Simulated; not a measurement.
# Rh/LiH/Pt under bias, part 3 of 6

What current flows through Rh/LiH/Pt, and is the curve linear and symmetric? The lower electrode is Rh fcc(111), the upper one Pt fcc(111); the barrier is LiH rock salt(111) (Li and Li faces). In the first transport cell, after relaxation, the nearest pair of electrode and barrier is Rh–Li at 2.45 Å, along the normal, at the lower face and Pt–Li at 2.42 Å, along the normal, at the upper one. All share a net of side 2.708 Å, which strains the lower electrode by +0.0 %, the upper one by -3.5 % and the barrier by -4.5 %, against typed lattice constants near PBE's. The first steps treat the bulk electrodes alone.

PBE DFT, plane waves, PAW files (the session's first sound run).

So far. Step 2 (The strained electrode, electrode Rh fcc(111), k-mesh …): Little changed from the start: no atom moved by 0.005 Å and no cell edge by 0.1 %.

## Step 4: Relaxation

System of this step: Rh/LiH/Pt. The cell holds 17 atoms: 4 Rh, 5 Li, 4 H and 4 Pt. Its edges and angles: a = 2.708 Å, b = 2.708 Å, c = 44.673 Å, α = 90.0°, β = 90.0°, γ = 120.0°. Vacuum lies along c.

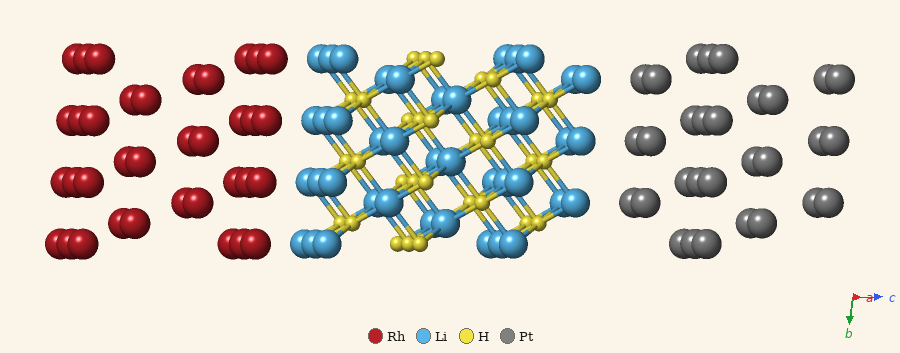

The cell of this step (rhodium red, lithium blue, hydrogen yellow, platinum grey). Bonds to atoms that aren't drawn are left out. 2×3×1 cells are drawn. Some periodic images of atoms are drawn too.

Tunnelling depends exponentially on distance, so the interfaces are relaxed first. A short slab in vacuum serves: only the barrier and the layers next to it are taken over, and later cells can add or drop layers in the barrier's middle. The dipole correction removes the field that unlike faces would set up across the vacuum.

The input, input.yaml:

```yaml
crystal:
  lattice:
    - [2.708, 0.0, 0.0]
    - [-1.354, 2.3451967934, 0.0]
    - [0.0, 0.0, 44.6726716606]
  atoms:
    - { symbol: Rh, position: [0.0, 0.0, 0.179080402] }
    - { symbol: Rh, position: [0.33333333, 0.66666667, 0.2285821802] }
    - { symbol: Rh, position: [0.66666667, 0.33333333, 0.2780839584] }
    - { symbol: Rh, position: [0.0, 0.0, 0.3275857366] }
    - { symbol: Li, position: [0.0, 0.0, 0.3891446248] }
    - { symbol: H, position: [0.33333333, 0.66666667, 0.4158728881] }
    - { symbol: Li, position: [0.66666667, 0.33333333, 0.4426011515] }
    - { symbol: H, position: [0.0, 0.0, 0.4693294149] }
    - { symbol: Li, position: [0.33333333, 0.66666667, 0.4960576782] }
    - { symbol: H, position: [0.66666667, 0.33333333, 0.5227859416] }
    - { symbol: Li, position: [0.0, 0.0, 0.5495142049] }
    - { symbol: H, position: [0.33333333, 0.66666667, 0.5762424683] }
    - { symbol: Li, position: [0.66666667, 0.33333333, 0.6029707317] }
    - { symbol: Pt, position: [0.66666667, 0.33333333, 0.6631865168] }
    - { symbol: Pt, position: [0.0, 0.0, 0.7157642106] }
    - { symbol: Pt, position: [0.33333333, 0.66666667, 0.7683419043] }
    - { symbol: Pt, position: [0.66666667, 0.33333333, 0.820919598] }
kpoints:
  mp_grid: { grid: [12, 12, 1] }
scf:
  occupations: { method: fermi_dirac, width: 0.1 }
  max_iter: 150
hamiltonian:
  xc: pbe
efield:
  axis: 3
  dipole_correction: true
relax:
  f_tol: 0.04
  max_steps: 60
output:
  forces: true
```

On the command line:

```bash
$ dft run input.yaml --threads 4 --pin off --max-ram 16384MiB --backend cpu --events-out ev --progress --plain --runs-dir out
```

Numbers of over 12 decimals in the logs are rounded to 6 here.

The program printed:

```text
[...]
Crystal: 17 atoms, lattice volume = 283.707 Å³
Basis set: ecut = 420 eV, 5627 PW (Γ), exchange–correlation on 40×40×600 points (8 copies of the dense FFT grid, shifted against one another)
Bands: 97, of which v1, the nominal top of the filled ones, is band 80 counted from 1 (79 counted from 0)
Symmetry: 6 space group operations
[...]
k-points: 19 of 144 (time reversal used)
[...]
SCF iter   1: F=—  HF=-76792.379888 eV  |F-HF|=—  |Δ(HF+E_count)|=         —  Δρ=1.10e-2  dr2=2.69e1  ethr=1.77e-3  p=-0.004 e·Å  D=-2.77e-3 V/Å  ΔV_dip=0.12 eV  dr2_dipole=4.03e1  V_vac-E_F(+/−)=5.16/5.05 eV  ⟨swp⟩=7.7  Hψ=7668  notcnv=0  defer=22
efield: sawtooth ramp at fractional position 0.9500 (placed from the atoms, in the widest stretch of the axis that holds none; the zero of the levels goes with the place), width 0.1000; the density the first Hamiltonian is built on has a dipole p = -0.004 e·Å; the dipole correction subtracts the counter field D = -2.77e-3 V/Å, which shifts the + side's vacuum level by +0.12 eV against the − side's; the planar-averaged density in the ramp window peaks in size at 2.5e-4 e/Å³
[...]
SCF iter   2: F=—  HF=-76792.329891 eV  |F-HF|=—  |Δ(HF+E_count)|=   5.00e-2  Δρ=3.29e-3  dr2=8.48e-1  ethr=1.77e-3  p=-0.020 e·Å  D=-1.26e-2 V/Å  ΔV_dip=0.56 eV  dr2_dipole=4.85e-1  V_vac-E_F(+/−)=5.74/5.18 eV  ⟨swp⟩=1.8  Hψ=2157  notcnv=0  defer=46
[...]
SCF iter   7: F=-76792.315181 eV  HF=-76792.315196 eV  |F-HF|=1.40e-5  |Δ(HF+E_count)|=   1.74e-7  Δρ=2.88e-5  dr2=1.47e-5  ethr=2.52e-8  p=-0.020 e·Å  D=-1.25e-2 V/Å  ΔV_dip=0.56 eV  dr2_dipole=5.69e-7  V_vac-E_F(+/−)=5.74/5.18 eV  ⟨swp⟩=3.9  Hψ=6817  notcnv=0
SCF 1 converged in 7 iterations: F = -76792.315181 eV  dr2 = 1.47e-5
[...]
relax step   1: F+E_penalty+E_count = -76792.31518150 eV  Δ(F+E_penalty+E_count) = +0.000e0 eV  max|allowed force component| = 1.084e0 eV/Å  Δτ_max = 0.0000 Å  (7 SCF iters, dr2 threshold 4.00e-5 eV, accepted)
[...]
SCF iter   1: F=—  HF=-76792.587373 eV  |F-HF|=—  |Δ(HF+E_count)|=         —  Δρ=1.37e-2  dr2=9.49e0  ethr=3.10e-3  p=-0.020 e·Å  D=-1.25e-2 V/Å  ΔV_dip=0.56 eV  dr2_dipole=8.52e0  V_vac-E_F(+/−)=5.79/5.23 eV  ⟨swp⟩=4.5  Hψ=4587  notcnv=0  defer=30
efield: sawtooth ramp at fractional position 0.9500 (handed on by an earlier solve), width 0.1000; the density the first Hamiltonian is built on has a dipole p = -0.020 e·Å; the dipole correction subtracts the counter field D = -1.25e-2 V/Å, which shifts the + side's vacuum level by +0.56 eV against the − side's; the planar-averaged density in the ramp window peaks in size at 1.5e-5 e/Å³
[...]
SCF iter   2: F=—  HF=-76792.500314 eV  |F-HF|=—  |Δ(HF+E_count)|=   8.71e-2  Δρ=5.08e-3  dr2=1.13e-1  ethr=3.10e-3  p=-0.020 e·Å  D=-1.27e-2 V/Å  ΔV_dip=0.57 eV  dr2_dipole=1.46e-2  V_vac-E_F(+/−)=5.76/5.19 eV  ⟨swp⟩=1.6  Hψ=2170  notcnv=0  defer=43
[...]
SCF iter   7: F=-76792.484614 eV  HF=-76792.484673 eV  |F-HF|=5.89e-5  |Δ(HF+E_count)|=   1.12e-5  Δρ=4.62e-5  dr2=5.50e-5  ethr=4.62e-8  p=-0.021 e·Å  D=-1.36e-2 V/Å  ΔV_dip=0.61 eV  dr2_dipole=8.12e-6  V_vac-E_F(+/−)=5.78/5.17 eV  ⟨swp⟩=3.3  Hψ=6719  notcnv=0
SCF 2 converged in 7 iterations: F = -76792.484614 eV  dr2 = 5.50e-5
[...]
relax step   2: F+E_penalty+E_count = -76792.48461384 eV  Δ(F+E_penalty+E_count) = -1.694e-1 eV  max|allowed force component| = 2.444e-1 eV/Å  Δτ_max = 0.1949 Å  (7 SCF iters, dr2 threshold 7.34e-5 eV, accepted)
SCF iter   1: F=—  HF=-76792.735481 eV  |F-HF|=—  |Δ(HF+E_count)|=         —  Δρ=2.35e-2  dr2=6.41e0  ethr=3.10e-3  p=-0.021 e·Å  D=-1.36e-2 V/Å  ΔV_dip=0.61 eV  dr2_dipole=2.94e0  V_vac-E_F(+/−)=5.73/5.12 eV  ⟨swp⟩=5.3  Hψ=5179  notcnv=0  defer=38
[...]
SCF iter   9: F=-76792.551720 eV  HF=-76792.551722 eV  |F-HF|=1.67e-6  |Δ(HF+E_count)|=   9.01e-7  Δρ=1.09e-5  dr2=1.91e-6  ethr=2.35e-9  p=-0.021 e·Å  D=-1.36e-2 V/Å  ΔV_dip=0.61 eV  dr2_dipole=7.49e-8  V_vac-E_F(+/−)=5.77/5.17 eV  ⟨swp⟩=4.1  Hψ=5533  notcnv=0
SCF 3 converged in 9 iterations: F = -76792.551720 eV  dr2 = 1.91e-6
relax step   3: F+E_penalty+E_count = -76792.55171995 eV  Δ(F+E_penalty+E_count) = -6.711e-2 eV  max|allowed force component| = 8.363e-2 eV/Å  Δτ_max = 0.1946 Å  (9 SCF iters, dr2 threshold 3.73e-6 eV, accepted)
[...]
SCF iter  11: F=-76792.578599 eV  HF=-76792.578599 eV  |F-HF|=1.32e-9  |Δ(HF+E_count)|=   2.78e-8  Δρ=1.26e-6  dr2=2.29e-8  ethr=6.29e-11  p=-0.021 e·Å  D=-1.34e-2 V/Å  ΔV_dip=0.60 eV  dr2_dipole=8.25e-10  V_vac-E_F(+/−)=5.77/5.17 eV  ⟨swp⟩=4.2  Hψ=5726  notcnv=0
SCF 4 converged in 11 iterations: F = -76792.578599 eV  dr2 = 2.29e-8
relax step   4: F+E_penalty+E_count = -76792.57859871 eV  Δ(F+E_penalty+E_count) = -2.688e-2 eV  max|allowed force component| = 2.820e-2 eV/Å  Δτ_max = 0.1786 Å  (11 SCF iters, accepted)
SCF converged after 11 iterations
Free energy (F): -76792.578599 eV
[...]
Internal energy: -76792.173009 eV  (E = F + TS)
E sigma→0 (E₀):  -76792.375804 eV
Entropy (-TS):   -0.405589 eV (-23.858 meV/atom)
Fermi energy:    8.352463 eV
Dipole field:    D = -0.013400 V/Å  (p = -0.021010 e·Å, saw-weighted, corrected)
Work function:   Φ+ = 5.7669 eV   Φ− = 5.1682 eV
Levels:          The Fermi level and band energies are counted from a zero that moves with the ramp; work functions are not
[...]
--- Forces (eV/Å), atoms counted from 1 ---
  atom   1  Rh    -0.00000000    -0.00000000     0.00402119
  atom   2  Rh     0.00000000     0.00000000    -0.00623727
  atom   3  Rh     0.00000000    -0.00000000    -0.01393093
  atom   4  Rh     0.00000000    -0.00000000     0.00867503
  atom   5  Li     0.00000000     0.00000000     0.00521015
  atom   6  H      0.00000000    -0.00000000     0.02819611
  atom   7  Li     0.00000000    -0.00000000    -0.00124947
  atom   8  H      0.00000000     0.00000000     0.01051340
  atom   9  Li     0.00000000    -0.00000000    -0.00644881
  atom  10  H      0.00000000     0.00000000     0.01099063
  atom  11  Li    -0.00000000    -0.00000000    -0.01255322
  atom  12  H     -0.00000000     0.00000000    -0.00748823
  atom  13  Li     0.00000000    -0.00000000     0.01099109
  atom  14  Pt     0.00000000     0.00000000    -0.02797551
  atom  15  Pt    -0.00000000     0.00000000     0.01252006
  atom  16  Pt    -0.00000000    -0.00000000    -0.01070698
  atom  17  Pt     0.00000000    -0.00000000    -0.00453487
  max |Σ_I F_I| component: 7.62e-6 eV/Å
--- Relaxed structure (4 steps of the walk, 4 accepted, 0 SCFs on fresh bases) ---
  F+E_penalty+E_count = -76792.57859871 eV   max|allowed force component| = 2.820e-2 eV/Å
  atoms:
    - { symbol: Rh, position: [1.0352993940787987e-17, -6.530723672745074e-18, 0.188790] }
    - { symbol: Rh, position: [0.333333, 0.666667, 0.237383] }
    - { symbol: Rh, position: [0.666667, 0.333333, 0.286571] }
    - { symbol: Rh, position: [6.9344607705133724e-18, -6.530723672745072e-18, 0.335678] }
    - { symbol: Li, position: [-7.071816063573556e-18, -6.5307236727450664e-18, 0.390614] }
    - { symbol: H, position: [0.333333, 0.666667, 0.416491] }
    - { symbol: Li, position: [0.666667, 0.333333, 0.442882] }
    - { symbol: H, position: [-1.0684806616719663e-17, -6.5307236727450664e-18, 0.469091] }
    - { symbol: Li, position: [0.333333, 0.666667, 0.495132] }
    - { symbol: H, position: [0.666667, 0.333333, 0.521441] }
[...]
- { symbol: H, position: [0.333333, 0.666667, 0.574026] }
    - { symbol: Li, position: [0.666667, 0.333333, 0.599702] }
    - { symbol: Pt, position: [0.666667, 0.333333, 0.653933] }
    - { symbol: Pt, position: [-2.5096716142567548e-17, -6.530723672745076e-18, 0.708711] }
    - { symbol: Pt, position: [0.333333, 0.666667, 0.762276] }
    - { symbol: Pt, position: [0.666667, 0.333333, 0.815919] }
```

Wall time 39 s (4 threads of Arm Neoverse V2, shared host); peak memory 1.1 GiB; 2.6 min of CPU time.

Step by step:

```csv
step,energy less that of the first step (eV),largest force component (eV/Å)
1,0.0000,1.0838
2,-0.1694,0.2444
3,-0.2365,0.0836
4,-0.2634,0.0282
```

Forces are held to the 6 operations that the run works with; a distortion that breaks them can't arise in this run.

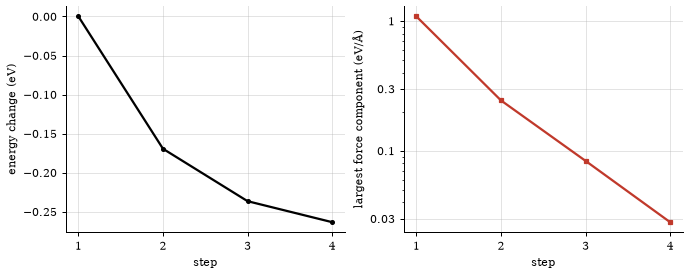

Energy and largest force along the relaxation.

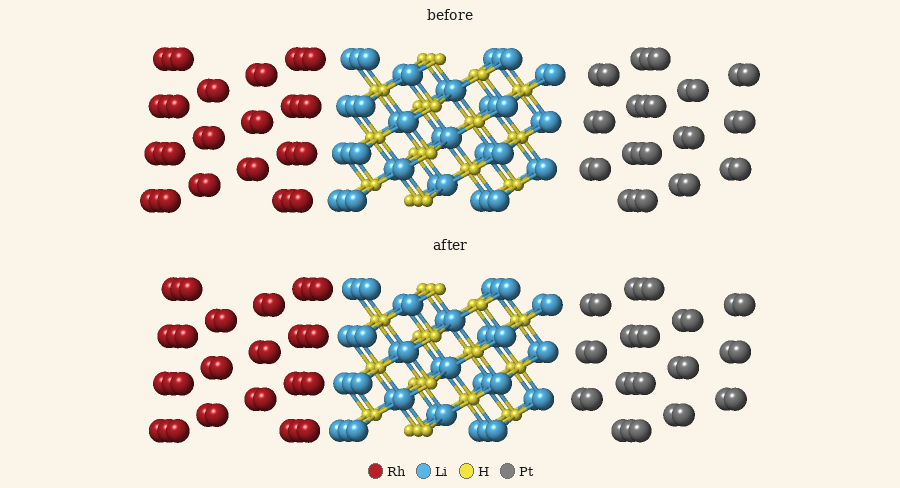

The structure before and after the relaxation, drawn at the same scale. Bonds to atoms that aren't drawn are left out.

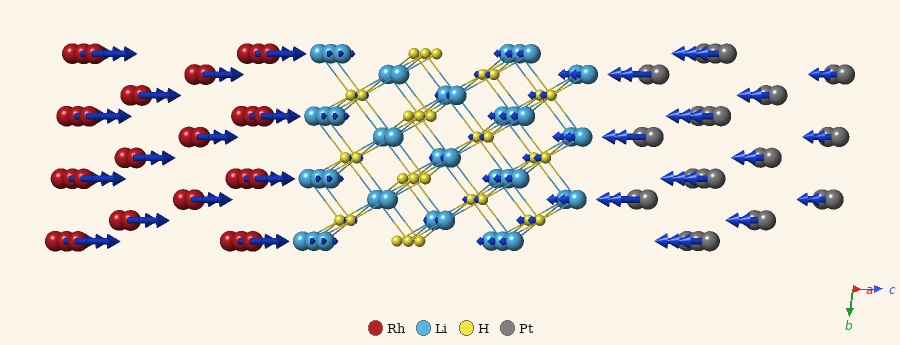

Displacements in the relaxation, exaggerated; the longest in the cell stands for 0.43 Å. Bonds to atoms that aren't drawn are left out. 2×3×1 cells are drawn. Some periodic images of atoms are drawn too.

The atoms that moved most (Å):

```csv
atom,dx,dy,dz,length
Rh1,0.000,0.000,0.434,0.434
Pt14,0.000,0.000,-0.413,0.413
Rh2,0.000,0.000,0.393,0.393
Rh3,0.000,0.000,0.379,0.379
Rh4,0.000,0.000,0.362,0.362
Pt15,0.000,0.000,-0.315,0.315
Pt16,0.000,0.000,-0.271,0.271
Pt17,0.000,0.000,-0.223,0.223
```

Final coordinates:

```cif
data_structure
_symmetry_space_group_name_H-M 'P 1'
_symmetry_Int_Tables_number 1
_cell_length_a 2.7080
_cell_length_b 2.7080
_cell_length_c 44.6727
_cell_angle_alpha 90.000
_cell_angle_beta 90.000
_cell_angle_gamma 120.000
_cell_volume 283.71
loop_
_atom_site_label
_atom_site_type_symbol
_atom_site_fract_x
_atom_site_fract_y
_atom_site_fract_z
_atom_site_occupancy
Rh1 Rh 0.00000 0.00000 0.18879 1
Rh2 Rh 0.33333 0.66667 0.23738 1
Rh3 Rh 0.66667 0.33333 0.28657 1
Rh4 Rh 0.00000 0.00000 0.33568 1
Li5 Li 0.00000 0.00000 0.39061 1
H6 H 0.33333 0.66667 0.41649 1
Li7 Li 0.66667 0.33333 0.44288 1
H8 H 0.00000 0.00000 0.46909 1
Li9 Li 0.33333 0.66667 0.49513 1
H10 H 0.66667 0.33333 0.52144 1
Li11 Li 0.00000 0.00000 0.54742 1
H12 H 0.33333 0.66667 0.57403 1
Li13 Li 0.66667 0.33333 0.59970 1
Pt14 Pt 0.66667 0.33333 0.65393 1
Pt15 Pt 0.00000 0.00000 0.70871 1
Pt16 Pt 0.33333 0.66667 0.76228 1
Pt17 Pt 0.66667 0.33333 0.81592 1
```

This step gave:

```yaml
free_energy: -76792.5786 eV
fermi_energy: 8.352 eV
work_function_upper_face: 5.767 eV
work_function_lower_face: 5.168 eV
dipole_along_the_normal: -0.02101 e·Å
dipole_s_counter_field: -0.01340 V/Å
```

The largest force component on a free atom ends at 0.028 eV/Å. The work functions of the outer faces are 5.17 and 5.77 eV.

[end of part 3 of 6]

[Logs are printed without paths, hosts, clocks, repeated set-up lines and the standing remarks that a program may print on its own settings, such as how far it seeks lower states.]

[Hosts, paths, dates, database ids (printed as entryN), source tags and the programs' standing remarks are cut or masked in the printed files.]
